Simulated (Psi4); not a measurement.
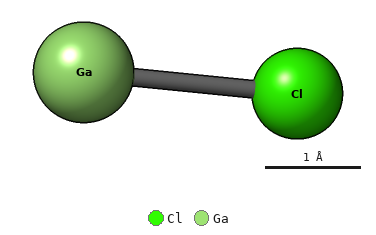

*The structure as given in the input (ball-and-stick view, seen at a tilt). Sticks mark near contacts.*

Bond lengths as drawn: Cl–Ga 2.31 Å.

## Geometry relaxation, with input and output: GaCl (part 1 of 3)

System: GaCl.
Method: B3LYP/6-31G*, RKS, dispersion D3(BJ) (Psi4 1.11).

The atoms were displaced at random from an optimised geometry.

**The input (clga.py)**
```python
import psi4

psi4.set_memory(1600000000)
psi4.set_num_threads(1)
psi4.set_output_file('output.dat', False)

with open('clga.xyz') as f:
    atoms = ''.join(f.readlines()[2:])
m = psi4.geometry('0 1\n' + atoms + 'symmetry c1')

psi4.set_options({
    'basis': '6-31G*',
    'geom_maxiter': 60,
    'df_basis_scf': 'def2-universal-jkfit',
})

e_tot = psi4.optimize("b3lyp-d3bj")
print(f'total energy {e_tot:.8f} hartree = {e_tot * 27.211386:.5f} eV')
print(m.to_string(dtype='xyz', units='Angstrom'))
for k, v in sorted(psi4.core.scalar_variables().items()):
    print(f'{k:45s} {v:18.10f}')
```

**File clga.xyz**
```
2
ClGa
Cl    -0.018307    -0.086362    -0.032538
Ga     0.055337     0.035517     2.268244
```

Run on 1 thread of AMD EPYC (Zen 3), 24 GiB of memory available, shared host.

Launch command:
```bash
python clga.py
```

**What the program printed**
```
Psi4 1.11 release

gradient() will perform analytic gradient computation.

   => Loading Basis Set <=

    Name: 6-31G*
    Role: ORBITAL
    Keyword: BASIS

   => B3LYP-D3(BJ): Empirical Dispersion <=

        s6 =       1.000000
        s8 =       1.988900
        a1 =       0.398100
        a2 =       4.421100

         ---------------------------------------------------------
                                   SCF
                              RKS Reference
                        1 Threads,   1525 MiB Core
         ---------------------------------------------------------

  ==> Geometry <==

    Molecular point group: c1
    Full point group: C_inf_v

    Geometry (in Angstrom), charge = 0, multiplicity = 1:

       Center              X                  Y                   Z               Mass
    ------------   -----------------  -----------------  -----------------  -----------------
         CL          -0.000000000000     0.000000000000    -1.529304043966    34.968852682000
         GA           0.000000000000     0.000000000000     0.775880491142    68.925573500000

  Running in c1 symmetry.

  Rotational constants: A = ************  B =      0.13675  C =      0.13675 [cm^-1]
  Rotational constants: A = ************  B =   4099.55089  C =   4099.55089 [MHz]
  Nuclear repulsion =  120.977902539167673

  Charge       = 0
  Multiplicity = 1
  Electrons    = 48
  Nalpha       = 24
  Nbeta        = 24

  ==> Algorithm <==

  SCF Algorithm Type is DF.
  DIIS enabled.
  MOM disabled.
  Fractional occupation disabled.
  Guess Type is SAD.
  Energy threshold   = 1.00e-08
  Density threshold  = 1.00e-08
  Integral threshold = 1.00e-12

  ==> Primary Basis <==

  Basis Set: 6-31G*
    Blend: 6-31G*
    Number of shells: 20
    Number of basis functions: 54
    Number of Cartesian functions: 54
    Spherical Harmonics?: false
    Max angular momentum: 2

  ==> DFT Potential <==

   => LibXC <=

    Version 7.1.2

   => Composite Functional: B3LYP-D3BJ2B <=

    B3LYP-d3bj2b Hyb-GGA Exchange-Correlation Functional

    Deriv               =              1
    GGA                 =           TRUE
    Meta                =          FALSE

    Exchange Hybrid     =           TRUE
    MP2 Hybrid          =          FALSE

   => Exchange Functionals <=

    0.0800   Slater exchange
    0.7200         Becke 88

   => Exact (HF) Exchange <=

    0.2000               HF

   => Correlation Functionals <=

    0.1900   Vosko, Wilk & Nusair (VWN5_RPA)
    0.8100   Lee, Yang & Parr

   => LibXC Density Thresholds  <==

    XC_HYB_GGA_XC_B3LYP:  1.00E-15

   => Molecular Quadrature <=

    Radial Scheme          =       TREUTLER
    Pruning Scheme         =           NONE
    Nuclear Scheme         =       TREUTLER

    Blocking Scheme        =         OCTREE
    BS radius alpha        =              1
    Pruning alpha          =              1
    Radial Points          =             75
    Spherical Points       =            302
    Total Points           =          43029
    Total Blocks           =            419
    Max Points             =            255
    Max Functions          =             53
    Weights Tolerance      =       1.00E-15

   => Loading Basis Set <=

    Name: DEF2-UNIVERSAL-JKFIT
    Role: JKFIT
    Keyword: DF_BASIS_SCF

  ==> Integral Setup <==

  DFHelper Memory: AOs need 0.015 GiB; user supplied 1.066 GiB.
  SCF_SUBTYPE=INCORE selected. In-core MEM_DF algorithm will be used.
  Using in-core AOs.

  ==> MemDFJK: Density-Fitted J/K Matrices <==

    J tasked:                   Yes
    K tasked:                   Yes
    wK tasked:                   No
    Memory [MiB]:              1092
    Algorithm:                 Core
    Schwarz Cutoff:           1E-12
    Mask sparsity (%):       2.1262
    Fitting Condition:        1E-10

   => Auxiliary Basis Set <=

  Basis Set: DEF2-UNIVERSAL-JKFIT
    Blend: DEF2-UNIVERSAL-JKFIT
    Number of shells: 98
    Number of basis functions: 526
    Number of Cartesian functions: 526
    Spherical Harmonics?: false
    Max angular momentum: 5

  Cached 100.0% of DFT collocation blocks in 0.051 [GiB].

  Minimum eigenvalue in the overlap matrix is 6.8113436702E-04.
  Reciprocal condition number of the overlap matrix is 1.3398389204E-04.
    Using symmetric orthogonalization.

  ==> Pre-Iterations <==

  SCF Guess: Superposition of Atomic Densities via on-the-fly atomic UHF (no occupation information).

   -------------------------
    Irrep   Nso     Nmo
   -------------------------
     A         54      54
   -------------------------
    Total      54      54
   -------------------------

  ==> Iterations <==

                           Total Energy        Delta E     RMS |[F,P]|

   @DF-RKS iter SAD: -2381.13995547788409   -2.38114e+03   0.00000e+00
   @DF-RKS iter   1: -2382.90846854784786   -1.76851e+00   5.81245e-02 ADIIS/DIIS
   @DF-RKS iter   2: -2344.14130749027936    3.87672e+01   1.52213e-01 ADIIS
   @DF-RKS iter   3: -2383.11495790388153   -3.89737e+01   6.28218e-02 ADIIS/DIIS
   @DF-RKS iter   4: -2384.89822972998945   -1.78327e+00   2.32783e-03 ADIIS/DIIS
   @DF-RKS iter   5: -2384.90071193991253   -2.48221e-03   5.89219e-04 ADIIS/DIIS
   @DF-RKS iter   6: -2384.90140714666859   -6.95207e-04   2.57226e-04 ADIIS/DIIS
   @DF-RKS iter   7: -2384.90151401446292   -1.06868e-04   6.22945e-05 DIIS
   @DF-RKS iter   8: -2384.90152040000066   -6.38554e-06   9.36328e-06 DIIS
   @DF-RKS iter   9: -2384.90152054574401   -1.45743e-07   7.34324e-07 DIIS
   @DF-RKS iter  10: -2384.90152054651526   -7.71252e-10   9.07918e-08 DIIS
   @DF-RKS iter  11: -2384.90152054653936   -2.41016e-11   1.25354e-08 DIIS
   @DF-RKS iter  12: -2384.90152054653981   -4.54747e-13   9.24143e-10 DIIS
  Energy and wave function converged.

  ==> Post-Iterations <==

   Electrons on quadrature grid:
      Ntotal   =   47.9999926103 ; deviation = -7.390e-06

    Orbital Energies [Eh]
    ---------------------

    Doubly Occupied:

       1A   -372.594414     2A   -101.506089     3A    -45.977377
       4A    -40.732873     5A    -40.732873     6A    -40.731340
       7A     -9.422883     8A     -7.182015     9A     -7.179402
      10A     -7.179402    11A     -5.540691    12A     -3.822858
      13A     -3.822858    14A     -3.818156    15A     -0.855944
      16A     -0.855374    17A     -0.855368    18A     -0.851701
      19A     -0.851701    20A     -0.768606    21A     -0.408295
      22A     -0.300771    23A     -0.300771    24A     -0.274477

    Virtual:

      25A     -0.075887    26A     -0.075887    27A     -0.001472
      28A      0.062805    29A      0.130790    30A      0.130790
      31A      0.151582    32A      0.385835    33A      0.390619
      34A      0.390619    35A      0.396855    36A      0.396856
      37A      0.517565    38A      0.517565    39A      0.567680
      40A      0.601956    41A      0.899327    42A      0.904306
      43A      0.904307    44A      0.958044    45A      0.958044
      46A      1.215374    47A      2.794042    48A      2.794056
      49A      2.833384    50A      2.833384    51A      2.917198
      52A      3.229004    53A      4.278206    54A     73.784803

    Final Occupation by Irrep:
              A
    DOCC [    24 ]
    NA   [    24 ]
    NB   [    24 ]

  @DF-RKS Final Energy: -2384.90152054653981

   => Energetics <=

    Nuclear Repulsion Energy =            120.9779025391676726
    One-Electron Energy =               -3560.0149892996487324
    Two-Electron Energy =                1137.2634900708721943
    DFT Exchange-Correlation Energy =     -83.1251755434407613
    Empirical Dispersion Energy =          -0.0027483134899034
    VV10 Nonlocal Energy =                  0.0000000000000000
    Total Energy =                      -2384.9015205465398139

Computation Completed

Properties will be evaluated at   0.000000,   0.000000,   0.000000 [a0]

Properties computed using the SCF density matrix

 Multipole Moments:

 ------------------------------------------------------------------------------------
     Multipole            Electronic (a.u.)      Nuclear  (a.u.)        Total (a.u.)
 ------------------------------------------------------------------------------------

 L = 1.  Multiply by 2.5417464519 to convert [e a0] to [Debye]
 Dipole X            :          0.0000000           -0.0000000            0.0000000
 Dipole Y            :          0.0000000            0.0000000            0.0000000
 Dipole Z            :          4.8540773           -3.6771680            1.1769093
 Magnitude           :                                                    1.1769093

 ------------------------------------------------------------------------------------

	total time  =          3 seconds =       0.05 minutes

         ------------------------------------------------------------
                                   SCF GRAD
         ------------------------------------------------------------

  ==> Geometry <==

    Molecular point group: c1
    Full point group: C_inf_v

    Geometry (in Angstrom), charge = 0, multiplicity = 1:

       Center              X                  Y                   Z               Mass
    ------------   -----------------  -----------------  -----------------  -----------------
         CL          -0.000000000000     0.000000000000    -1.529304043966    34.968852682000
         GA           0.000000000000     0.000000000000     0.775880491142    68.925573500000

  Nuclear repulsion =  120.977902539167673

  ==> Basis Set <==

  Basis Set: 6-31G*
    Blend: 6-31G*
    Number of shells: 20
    Number of basis functions: 54
    Number of Cartesian functions: 54
    Spherical Harmonics?: false
    Max angular momentum: 2

  ==> DFJKGrad: Density-Fitted SCF Gradients <==

    Gradient:                    1
    J tasked:                  Yes
    K tasked:                  Yes
    wK tasked:                  No
    Integrals threads:           1
    Memory [MiB]:             1144
    Schwarz Cutoff:          1E-12
    Fitting Condition:       1E-10

   => Auxiliary Basis Set <=

  Basis Set: DEF2-UNIVERSAL-JKFIT
    Blend: DEF2-UNIVERSAL-JKFIT
    Number of shells: 98
    Number of basis functions: 526
    Number of Cartesian functions: 526
    Spherical Harmonics?: false
    Max angular momentum: 5

   => Molecular Quadrature <=

    Radial Scheme          =       TREUTLER
    Pruning Scheme         =           NONE
    Nuclear Scheme         =       TREUTLER

    Blocking Scheme        =         OCTREE
    BS radius alpha        =              1
    Pruning alpha          =              1
    Radial Points          =             75
    Spherical Points       =            302
    Total Points           =          43029
    Total Blocks           =            419
    Max Points             =            255
    Max Functions          =             53
    Weights Tolerance      =       1.00E-15

  -Total Gradient:
     Atom            X                  Y                   Z
    ------   -----------------  -----------------  -----------------
       1        0.000000000000    -0.000000000000    -0.008447302838
       2        0.000000000000    -0.000000000001     0.008497085891

	total time  =          1 seconds =       0.02 minutes

    			-----------------------------------------

    			 OPTKING 3.0: for geometry optimizations

    			        with contributions from

    			-----------------------------------------

	                            ===> Fragment 1 <==

	 Z (Atomic Numbers)          Masses                          Geom
	      17.000000            34.968853         -0.00000000  0.00000000 -2.88996581
	      31.000000            68.925573          0.00000000  0.00000000  1.46620163

	 - Coordinate -           - BOHR/RAD -       - ANG/DEG -
	 R(1,2)           =         4.356167           2.305185

	        --- Internal Coordinate Step in ANG or DEG, aJ/ANG or AJ/DEG ---
	-------------------------------------------------------------------------------
	           Coordinate      Previous         Force          Change          New
	           ----------      --------        ------          ------        ------
	               R(1,2)       2.30518       -0.06980       -0.03087       2.27431
	-------------------------------------------------------------------------------

	                                 ==> Convergence Check <==

	Measures of convergence in internal coordinates in au.

	Criteria marked as inactive (o), active & met (*), and active & unmet ( ).

	----------------------------------------------------------------------------------------------~
	   Step    Total Energy     Delta E     Max Force     RMS Force      Max Disp      RMS Disp   ~
	----------------------------------------------------------------------------------------------~
	  Convergence Criteria     1.00e-06 *    3.00e-04 *             o    1.20e-03 *             o~
	----------------------------------------------------------------------------------------------~
	     1   -2384.90152055   -2.38e+03      8.47e-03      8.47e-03 o    5.83e-02      5.83e-02 o  ~
	----------------------------------------------------------------------------------------------

Next Geometry in Ang
	Fragment 1 (Ang)

	   Cl  -0.0000000000   0.0000000000  -1.5138692462
	   Ga   0.0000000000   0.0000000000   0.7604456934

    Structure for next step:
    Molecular point group: c1
    Full point group: C_inf_v

    Geometry (in Angstrom), charge = 0, multiplicity = 1:

    CL          -0.000000000000     0.000000000000    -1.508824556781
    GA           0.000000000000     0.000000000000     0.765490382885

gradient() will perform analytic gradient computation.

  ==> Geometry <==

    Molecular point group: c1
    Full point group: C_inf_v

    Geometry (in Angstrom), charge = 0, multiplicity = 1:
```

Time and hardware: the Psi4 run behind this (2 atoms in its input) took 9.9 s on one thread of AMD EPYC 7B13 (Zen 3). The machine was shared with other jobs.
